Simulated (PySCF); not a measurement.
**C₃H₃F₆P: runs on many settings**

Aim: see how C₃H₃F₆P (`CP(C(F)(F)F)C(F)(F)F`) answers to the choice of functional, basis, grid and SCF options, and what happens with inputs that are wrong on purpose.

The runs use PySCF 2.14.0, with density-fitted response routines of our own; the level of theory stands in each step. All values are computed, except where a source is named. Atoms are numbered from 0 throughout.

### 1 The molecule as given

13 atoms, charge 0, multiplicity 1; geometry from: GFN2-xTB.

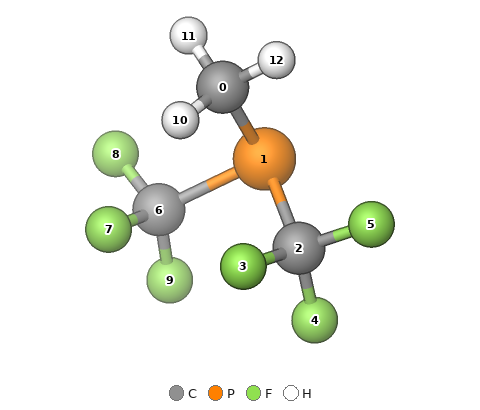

As it starts; carbon grey, phosphorus orange, fluorine green, hydrogen white, atoms numbered.

### 2 Excited states and response: BHandHLYP/def2-SVPD

Job settings and geometry (Å):

```
{"job": {"kind": "uv", "xc": "BHandHLYP", "basis": "def2-SVPD", "nstates": 6, "ntriplets": 2, "tda": true}, "charge": 0, "multiplicity": 1}
C     -0.841086    -1.395893    -0.106519
P     -0.250949     0.100887    -0.990364
C     -0.788675     1.370398     0.317583
F     -0.539295     1.010659     1.581267
F     -0.222425     2.559645     0.118713
F     -2.116508     1.531767     0.218451
C      1.558457     0.012306    -0.416467
F      1.720701    -0.295809     0.874755
F      2.171874    -0.949738    -1.121497
F      2.207531     1.153440    -0.642479
H     -0.519636    -1.409205     0.936188
H     -0.454879    -2.272284    -0.626856
H     -1.929498    -1.415685    -0.160504
```

Method: TDA BHandHLYP/def2-SVPD, vertical, gas phase, core orbitals frozen in the response.

Run with:

```bash
$ OMP_NUM_THREADS=1 python probes_run.py task.json out
```

This one command runs all jobs of the session in turn.

The log of the run:

```text
coarse grid: 13264 points
cycle   1  E = -1055.2719997166  dE =  1.679e+00  |g| = 1.208e+00  |ddm| = 4.466e+00
cycle   2  E = -1055.2148837562  dE =  5.712e-02  |g| = 1.420e+00  |ddm| = 2.084e+00
cycle   3  E = -1055.5472114176  dE = -3.323e-01  |g| = 6.132e-02  |ddm| = 1.193e+00
cycle   4  E = -1055.5479099278  dE = -6.985e-04  |g| = 3.041e-02  |ddm| = 1.066e-01
cycle   5  E = -1055.5480782101  dE = -1.683e-04  |g| = 8.647e-03  |ddm| = 3.351e-02
cycle   6  E = -1055.5480909689  dE = -1.276e-05  |g| = 1.988e-03  |ddm| = 9.267e-03
cycle   7  E = -1055.5480917296  dE = -7.607e-07  |g| = 6.101e-04  |ddm| = 3.345e-03
final grid: 131296 points
cycle   8  E = -1055.6328104610  dE = -2.434e-05  |g| = 4.596e-03  |ddm| = 5.093e-02
cycle   9  E = -1055.6328105479  dE = -8.689e-08  |g| = 4.710e-03  |ddm| = 8.257e-03
cycle  10  E = -1055.6328141420  dE = -3.594e-06  |g| = 2.412e-04  |ddm| = 3.500e-03
cycle  11  E = -1055.6328141511  dE = -9.072e-09  |g| = 1.508e-04  |ddm| = 4.725e-04
cycle  12  E = -1055.6328141562  dE = -5.176e-09  |g| = 1.561e-05  |ddm| = 2.102e-04
cycle  13  E = -1055.6328141563  dE = -7.094e-11  |g| = 5.603e-06  |ddm| = 3.740e-05
converged SCF energy = -1055.6328141563

Static polarisability (au): isotropic 64.334, principal 57.859 67.085 68.058

Singlet excitations
state   eV       nm        f      main configurations
  1   7.2681    170.6   0.11478   H->L 0.90
  2   7.5498    164.2   0.11012   H->L+1 0.85
  3   8.8167    140.6   0.07713   H->L+2 0.76
  4   9.2603    133.9   0.02590   H->L+5 0.38, H->L+4 0.21, H->L+6 0.18
  5   9.3285    132.9   0.00300   H-2->L 0.58, H-1->L+1 0.31
  6   9.4616    131.0   0.00289   H->L+3 0.64, H->L+7 0.24

Triplet excitations (Tamm-Dancoff, eV): 5.4538 5.9573
```

Wall time 45 s (1 thread of Arm Neoverse V1, shared host); peak memory 0.97 GiB.

Frontier orbitals and where they lie:

```tsv
orbital	eV	atoms
HOMO−3	-13.98	C0 39 %, H10 20 %, F7 10 %
HOMO−2	-12.21	C0 30 %, P1 25 %, F9 7 %
HOMO−1	-11.87	P1 20 %, C2 13 %, C6 13 %
HOMO	-9.74	P1 61 %, C0 11 %, C6 7 %
LUMO	0.50	P1 49 %, C2 10 %, C6 10 %
LUMO+1	0.51	P1 28 %, C0 22 %, H12 8 %
LUMO+2	1.37	P1 16 %, C2 12 %, C6 12 %
```

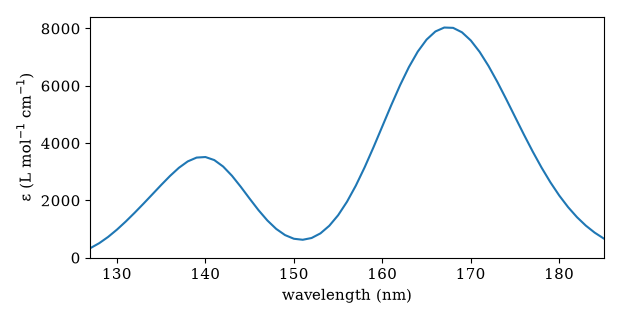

Absorption spectrum: each of the 6 states is a Gaussian band of 0.4 eV half-width at 1/e. Beyond the last state computed it falls off for lack of states.

Further results of this job:

```tsv
property	computed
dipole moment (D)	2.79
polarisability (Å³)	9.53
HOMO–LUMO gap (eV)	10.25
−ε(HOMO) (eV)	9.74
```

### 3 J couplings: PBE0/def2-SVP

Job settings and geometry (Å):

```
{"job": {"kind": "j", "xc": "PBE0", "basis": "def2-SVP", "scf": {"aux": "def2-universal-jfit", "max_cycle": 76}}, "charge": 0, "multiplicity": 1}
C     -1.093412    -1.814661    -0.138475
P     -0.326234     0.131153    -1.287473
C     -1.025278     1.781517     0.412858
F     -0.701084     1.313857     2.055647
F     -0.289153     3.327538     0.154327
F     -2.751460     1.991297     0.283986
C      2.025994     0.015998    -0.541407
F      2.236911    -0.384552     1.137182
F      2.823436    -1.234659    -1.457946
F      2.869790     1.499472    -0.835223
H     -0.675527    -1.831966     1.217044
H     -0.591343    -2.953969    -0.814913
H     -2.508347    -1.840391    -0.208655
```

With the program's defaults for keys left out, this is: PBE0/def2-SVP indirect spin-spin coupling, non-relativistic, gas phase.

The log of the run:

```text
final grid: 131296 points
cycle   1  E = -1052.7951587913  dE = -3.566e-01  |g| = 1.902e+00  |ddm| = 2.927e+00
cycle   2  E = -1035.5166394405  dE =  1.728e+01  |g| = 7.711e+00  |ddm| = 6.621e+00
cycle   3  E = -1053.3632117224  dE = -1.785e+01  |g| = 1.321e+00  |ddm| = 5.753e+00
cycle   4  E = -1053.6384218536  dE = -2.752e-01  |g| = 7.942e-01  |ddm| = 1.611e+00
cycle   5  E = -1053.7648216082  dE = -1.264e-01  |g| = 1.817e-01  |ddm| = 5.628e-01
cycle   6  E = -1053.7686739499  dE = -3.852e-03  |g| = 1.377e-01  |ddm| = 1.985e-01
cycle   7  E = -1053.7739380184  dE = -5.264e-03  |g| = 2.950e-02  |ddm| = 1.216e-01
cycle   8  E = -1053.7739849729  dE = -4.695e-05  |g| = 2.112e-02  |ddm| = 3.808e-02
cycle   9  E = -1053.7741274957  dE = -1.425e-04  |g| = 4.837e-03  |ddm| = 2.580e-02
cycle  10  E = -1053.7741329995  dE = -5.504e-06  |g| = 1.319e-03  |ddm| = 4.974e-03
cycle  11  E = -1053.7741334942  dE = -4.948e-07  |g| = 8.396e-04  |ddm| = 2.309e-03
cycle  12  E = -1053.7741336684  dE = -1.742e-07  |g| = 7.029e-05  |ddm| = 7.739e-04
cycle  13  E = -1053.7741336700  dE = -1.577e-09  |g| = 5.099e-05  |ddm| = 1.447e-04
cycle  14  E = -1053.7741336705  dE = -5.323e-10  |g| = 2.029e-05  |ddm| = 5.704e-05
converged SCF energy = -1053.7741336705

Indirect spin-spin couplings (Hz)
  i      j    bonds     total        FC       PSO       DSO        SD
  0 C    1 P    1   -124.462  -125.879   -15.197     0.099    16.515
  0 C    3 F    3     -2.903    -3.051    -0.621     0.087     0.681
  0 C    4 F    3     -2.936    -2.629    -0.306    -0.106     0.105
  0 C    5 F    3     -4.759    -5.418     0.055     0.036     0.568
  0 C    7 F    3     -3.134    -3.276    -0.623     0.087     0.678
  0 C    8 F    3     -4.762    -5.418     0.052     0.036     0.569
  0 C    9 F    3     -2.892    -2.585    -0.307    -0.106     0.106
  0 C   10 H    1    267.009   266.484     0.290     0.235         -
  0 C   11 H    1    242.717   242.124     0.390     0.203         -
  0 C   12 H    1    242.682   242.088     0.390     0.203         -
  1 P    2 C    1   -372.840  -382.574    -4.709     0.178    14.265
  1 P    3 F    2     41.679   -64.583   -18.792     0.069   124.985
  1 P    4 F    2    -31.268   -34.725   -15.781     0.083    19.155
  1 P    5 F    2    -69.584   -47.864    -4.533     0.092   -17.280
  1 P    6 C    1   -372.906  -382.632    -4.709     0.178    14.257
  1 P    7 F    2     41.620   -64.630   -18.744     0.069   124.924
  1 P    8 F    2    -69.435   -47.876    -4.580     0.092   -17.071
  1 P    9 F    2    -31.382   -34.557   -15.782     0.083    18.874
  1 P   10 H    2     11.778    13.340    -0.993     0.009    -0.578
  1 P   11 H    2     12.568    13.891    -0.863     0.004    -0.465
  1 P   12 H    2     12.467    13.788    -0.860     0.004    -0.465
  2 C    3 F    1   -541.078  -490.264   -74.139     0.646    22.679
  2 C    4 F    1   -503.890  -448.768   -75.778     0.635    20.022
  2 C    5 F    1   -472.836  -430.240   -68.050     0.621    24.833
  2 C    7 F    3    -15.264   -15.833     0.121     0.119     0.329
  2 C    8 F    3     -8.706    -7.732     0.408    -0.059    -1.323
  2 C    9 F    3    -14.098   -14.887     0.082     0.105     0.601
  2 C   10 H    3     17.797    17.723    -0.078     0.152         -
  2 C   11 H    3     28.339    28.367     0.059    -0.086         -
  2 C   12 H    3      2.224     2.178    -0.053     0.099         -
  3 F    4 F    2    441.664    96.668   -44.034     0.140   388.891
  3 F    5 F    2    471.225    99.452   -15.090     0.120   386.742
  3 F    6 C    3    -15.315   -15.885     0.120     0.119     0.330
  3 F    7 F    4      0.691    -0.756     2.689     0.552    -1.793
  3 F    8 F    4      1.143    -3.456     1.782    -0.322     3.138
  3 F    9 F    4      5.276    -2.034     2.288     0.022     5.000
  3 F   10 H    4      3.696     3.612    -1.546     0.814     0.816
  3 F   11 H    4      0.251     1.153     0.010    -0.339    -0.573
  3 F   12 H    4      1.312     1.310    -0.046     0.063    -0.015
  4 F    5 F    2    489.053   106.639    -3.441     0.078   385.776
  4 F    6 C    3    -14.108   -14.896     0.082     0.105     0.601
  4 F    7 F    4      5.265    -2.029     2.287     0.023     4.985
  4 F    9 F    4     -7.331    -2.262    -1.053     0.437    -4.454
  4 F   10 H    4      0.362     0.324     0.766    -0.352    -0.375
  4 F   11 H    4      9.746     9.200     0.669    -0.543     0.421
  4 F   12 H    4     -0.277    -0.595     0.681    -0.439     0.075
  5 F    6 C    3     -8.704    -7.731     0.408    -0.059    -1.323
  5 F    7 F    4      1.160    -3.457     1.794    -0.322     3.144
  5 F    8 F    4     28.103     7.338     2.761    -0.423    18.427
  5 F   10 H    4      3.166     3.191     0.453    -0.010    -0.469
  5 F   11 H    4      2.147     2.831     0.333    -0.406    -0.611
  5 F   12 H    4     -0.448    -0.044    -0.720     0.407    -0.091
  6 C    7 F    1   -540.993  -490.194   -74.131     0.646    22.686
  6 C    8 F    1   -473.035  -430.403   -68.067     0.621    24.815
  6 C    9 F    1   -503.582  -448.493   -75.765     0.635    20.041
  6 C   10 H    3     17.964    17.890    -0.078     0.152         -
  6 C   11 H    3      2.158     2.113    -0.053     0.098         -
  6 C   12 H    3     28.230    28.257     0.059    -0.086         -
  7 F    8 F    2    470.927    99.277   -15.176     0.120   386.705
  7 F    9 F    2    442.037    96.812   -43.850     0.140   388.936
  7 F   10 H    4      3.725     3.642    -1.547     0.816     0.815
  7 F   11 H    4      1.284     1.287    -0.042     0.059    -0.020
  7 F   12 H    4      0.174     1.073     0.007    -0.338    -0.568
  8 F    9 F    2    488.922   106.522    -3.422     0.078   385.744
  8 F   10 H    4      3.190     3.212     0.451    -0.007    -0.467
  8 F   11 H    4     -0.451    -0.047    -0.717     0.404    -0.091
  8 F   12 H    4      2.133     2.820     0.335    -0.407    -0.614
  9 F   10 H    4      0.378     0.338     0.767    -0.352    -0.375
  9 F   11 H    4     -0.270    -0.589     0.680    -0.439     0.078
  9 F   12 H    4      9.724     9.180     0.668    -0.543     0.419
 10 H   11 H    2     -4.663    -4.545     0.757    -0.875         -
 10 H   12 H    2     -4.717    -4.600     0.756    -0.873         -
 11 H   12 H    2     -5.717    -5.580     0.802    -0.939         -
```

It took 55 s on 1 thread of Arm Neoverse V1, shared host; peak memory 0.81 GiB.

The run ended normally, but its values are not to be used for the molecule: the state lies near a triplet instability (lowest triplet Hessian root 0.041 Eh), which can inflate the couplings, so they are set aside; all coordinates were scaled by 1.3; the fitting basis def2-universal-jfit is not made for Coulomb and exchange fitting here.

### 4 TDDFT and polarisability: LDA/ANO-RCC-VDZP in dimethylsulfoxide

Job settings and geometry (Å):

```
{"job": {"kind": "uv", "xc": "LDA", "basis": "ANO-RCC-VDZP", "solvent": "dimethylsulfoxide", "nstates": 12, "ntriplets": 5, "tda": false, "scf": {"level_shift": 0.2}}, "charge": 0, "multiplicity": 1}
C     -0.841086    -1.395893    -0.106519
P     -0.250949     0.100887    -0.990364
C     -0.788675     1.370398     0.317583
F     -0.539295     1.010659     1.581267
F     -0.222425     2.559645     0.118713
F     -2.116508     1.531767     0.218451
C      1.558457     0.012306    -0.416467
F      1.720701    -0.295809     0.874755
F      2.171874    -0.949738    -1.121497
F      2.207531     1.153440    -0.642479
H     -0.519636    -1.409205     0.936188
H     -0.454879    -2.272284    -0.626856
H     -1.929498    -1.415685    -0.160504
```

Level: TDDFT LDA/ANO-RCC-VDZP, vertical, IEF-PCM dimethylsulfoxide (non-equilibrium linear response), core orbitals frozen in the response.

The log of the run:

```text
final grid: 131296 points
cycle   1  E = -1050.1994760377  dE =  1.633e+00  |g| = 1.277e+00  |ddm| = 4.978e+00
cycle   2  E = -1049.8874298877  dE =  3.120e-01  |g| = 1.973e+00  |ddm| = 2.052e+00
cycle   3  E = -1050.4827621557  dE = -5.953e-01  |g| = 4.037e-01  |ddm| = 8.923e-01
cycle   4  E = -1050.5136119870  dE = -3.085e-02  |g| = 8.515e-02  |ddm| = 2.782e-01
cycle   5  E = -1050.5149939644  dE = -1.382e-03  |g| = 8.019e-03  |ddm| = 7.375e-02
cycle   6  E = -1050.5150073632  dE = -1.340e-05  |g| = 7.173e-03  |ddm| = 1.806e-02
cycle   7  E = -1050.5150161657  dE = -8.802e-06  |g| = 1.667e-03  |ddm| = 6.934e-03
cycle   8  E = -1050.5150168193  dE = -6.536e-07  |g| = 5.199e-04  |ddm| = 2.441e-03
cycle   9  E = -1050.5150168968  dE = -7.745e-08  |g| = 1.391e-04  |ddm| = 9.015e-04
cycle  10  E = -1050.5150169041  dE = -7.293e-09  |g| = 4.837e-05  |ddm| = 3.828e-04
cycle  11  E = -1050.5150169050  dE = -9.788e-10  |g| = 1.366e-05  |ddm| = 1.097e-04
level shift removed, Fock matrix diagonalised once more
converged SCF energy = -1050.5150169050

Static polarisability (au): isotropic 81.962, principal 75.249 83.266 87.370

Singlet excitations
state   eV       nm        f      main configurations
  1   6.4688    191.7   0.05554   H->L+1 0.93
  2   6.5154    190.3   0.08812   H->L 0.94
  3   7.4488    166.4   0.00820   H->L+2 0.99
  4   7.7372    160.2   0.02201   H-1->L 0.69, H->L+3 0.28
  5   7.7609    159.8   0.00408   H-1->L+1 0.69, H-2->L 0.27
  6   8.0591    153.8   0.02884   H-2->L 0.64, H-1->L+1 0.17, H->L+4 0.14
  7   8.2465    150.3   0.04252   H->L+3 0.48, H-1->L 0.22, H-2->L+1 0.20
  8   8.2757    149.8   0.04892   H->L+4 0.81
  9   8.4722    146.3   0.17969   H-2->L+1 0.67, H->L+3 0.15
 10   8.8131    140.7   0.01154   H-3->L 0.55, H->L+5 0.39
 11   8.8304    140.4   0.03415   H->L+5 0.46, H-3->L 0.44
 12   8.8759    139.7   0.00647   H-4->L 0.96

Triplet excitations (Tamm-Dancoff, eV): 5.3163 5.6453 7.0738 7.2979 7.4086
```

Run time: 20 s. Hardware: 1 thread of Arm Neoverse V1, shared host; peak memory 0.82 GiB.

This run: HOMO -7.03 eV, LUMO -1.24 eV; lowest singlet 6.47 eV.

### 5 NMR shieldings: M06-2X/def2-SVP

Same as in step 4 but for these lines:

```diff
@@ -1,2 +1,2 @@
-{"job": {"kind": "uv", "xc": "LDA", "basis": "ANO-RCC-VDZP", "solvent": "dimethylsulfoxide", "nstates": 12, "ntriplets": 5, "tda": false, "scf": {"level_shift": 0.2}}, "charge": 0, "multiplicity": 1}
+{"job": {"kind": "nmr", "xc": "M06-2X", "basis": "def2-SVP", "pop": true, "scf": {"diis": false, "max_cycle": 63}}, "charge": 0, "multiplicity": 1}
 C     -0.841086    -1.395893    -0.106519
```

Method: GIAO M06-2X/def2-SVP NMR shielding, non-relativistic, gas phase.

The log of the run:

```text
final grid: 131296 points
cycle   1  E = -1055.3139545351  dE =  1.747e+00  |g| = 1.281e+00  |ddm| = 3.699e+00
cycle   2  E = -1055.2095258867  dE =  1.044e-01  |g| = 1.579e+00  |ddm| = 1.944e+00
cycle   3  E = -1055.1415688347  dE =  6.796e-02  |g| = 1.658e+00  |ddm| = 2.214e+00
cycle   4  E = -1054.8818968776  dE =  2.597e-01  |g| = 2.131e+00  |ddm| = 2.556e+00
cycle   5  E = -1054.7648362239  dE =  1.171e-01  |g| = 2.211e+00  |ddm| = 2.914e+00
cycle   6  E = -1054.2075918919  dE =  5.572e-01  |g| = 2.954e+00  |ddm| = 3.480e+00
cycle   7  E = -1054.0347561853  dE =  1.728e-01  |g| = 2.972e+00  |ddm| = 3.999e+00
cycle   8  E = -1052.6235344677  dE =  1.411e+00  |g| = 4.291e+00  |ddm| = 4.967e+00
cycle   9  E = -1052.3952862347  dE =  2.282e-01  |g| = 4.111e+00  |ddm| = 5.877e+00
cycle  10  E = -1046.5240430637  dE =  5.871e+00  |g| = 7.234e+00  |ddm| = 8.057e+00
[... 43 cycles left out ...]
cycle  54  E = -644.2635628506  dE =  1.202e+02  |g| = 2.316e+01  |ddm| = 5.389e+01
cycle  55  E = -764.4738969625  dE = -1.202e+02  |g| = 1.646e+01  |ddm| = 5.389e+01
cycle  56  E = -644.2635628506  dE =  1.202e+02  |g| = 2.316e+01  |ddm| = 5.389e+01
cycle  57  E = -764.4738969625  dE = -1.202e+02  |g| = 1.646e+01  |ddm| = 5.389e+01
cycle  58  E = -644.2635628505  dE =  1.202e+02  |g| = 2.316e+01  |ddm| = 5.389e+01
cycle  59  E = -764.4738969625  dE = -1.202e+02  |g| = 1.646e+01  |ddm| = 5.389e+01
cycle  60  E = -644.2635628506  dE =  1.202e+02  |g| = 2.316e+01  |ddm| = 5.389e+01
cycle  61  E = -764.4738969625  dE = -1.202e+02  |g| = 1.646e+01  |ddm| = 5.389e+01
cycle  62  E = -644.2635628506  dE =  1.202e+02  |g| = 2.316e+01  |ddm| = 5.389e+01
cycle  63  E = -764.4738969625  dE = -1.202e+02  |g| = 1.646e+01  |ddm| = 5.389e+01
SCF not converged, last energy = -764.4738969625
```

Run time: 83 s. Hardware: 1 thread of Arm Neoverse V1, shared host; peak memory 0.71 GiB.

**What went wrong.** The SCF swings between two densities 120.21 Eh apart: plain iteration without DIIS overshoots. The remedy is to turn DIIS on. Numbers printed on the way are no properties of the molecule.

(Continued in part 2 of 2.)
